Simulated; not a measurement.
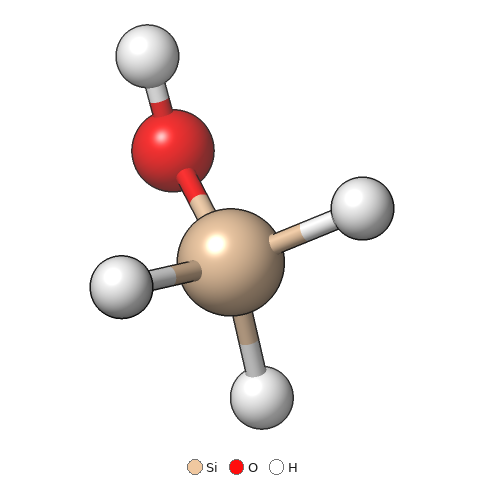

A ball-and-stick model of a molecule. Every bond is drawn as one stick, whatever its order.

The computed structure is the end point of a PBE0-D4/def2-TZVP optimisation. No frequency run is at hand to confirm it as a minimum.

Q: Give the formula.

A: H₄OSi, 6 atoms: 4 hydrogen, 1 oxygen and 1 silicon.

Q: Count the bonded pairs by element.

A: 3 Si–H, 1 O–Si, 1 O–H. Sticks follow a distance rule.

Q: Which point group does it belong to?

A: Cs.

Timing: the PBE0-D4/def2-TZVP relaxation behind this (6 atoms in its input) took 3.6 s on 2 threads of AMD EPYC 7R13. The host was shared, and the program was a development build.
